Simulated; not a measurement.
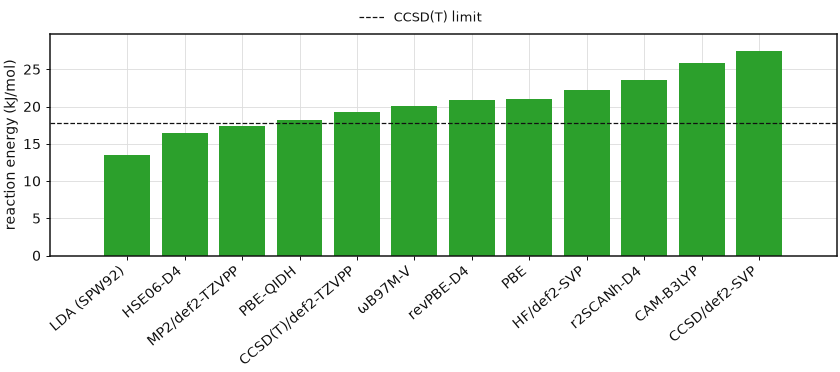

Electronic reaction energy of SnH₃O₃F ([OH][Sn]([OH])([OH])[F]) + CH₄ (C) → CH₅FO₂Sn ([CH3][Sn]([OH])([OH])[F]) + H₂O (O) (SMILES in brackets) at several levels (functionals in def2-TZVPP unless a basis is named), isolated molecules at PBE0-D4 triple-zeta geometries, minima by their frequencies, no zero-point or thermal terms. The line is frozen-core CCSD(T) at the basis limit (MP2 extrapolated from triple and quadruple zeta, plus CCSD(T) less MP2 in a smaller set). PBE-QIDH holds a correlation term that converges slowly with the basis, so part of the distance to the limit is basis error. No dispersion term is added to PBE-QIDH, PBE and CAM-B3LYP. The distance of MP2/def2-TZVPP, CCSD(T)/def2-TZVPP, HF/def2-SVP and CCSD/def2-SVP to the limit includes basis error. Core potentials past Kr.

Q: What do zero-point energy and temperature add?

A: Zero-point change −0.5 kJ/mol; at 298.15 K and 1 bar the CCSD(T) limit plus thermal terms gives an enthalpy of reaction of 18.2 and a free energy of 13.8 kJ/mol (harmonic PBE0-D4 modes, ideal gas).

Q: Give the values.

A:
```csv
level,kJ/mol,less CCSD(T) limit
LDA (SPW92),13.6,−4.2
HSE06-D4,16.4,−1.3
MP2/def2-TZVPP,17.3,−0.4
PBE-QIDH,18.2,0.4
CCSD(T)/def2-TZVPP,19.2,1.5
ωB97M-V,20.1,2.3
revPBE-D4,20.9,3.2
PBE,21.0,3.3
HF/def2-SVP,22.2,4.4
r2SCANh-D4,23.6,5.9
CAM-B3LYP,25.9,8.2
CCSD/def2-SVP,27.5,9.7
CCSD(T) limit,17.7,0.0
```

Note: outer-core shells are correlated without core-valence functions, which makes the correlated values less sure; spin-orbit coupling is left out, and with Sn it can shift these values.
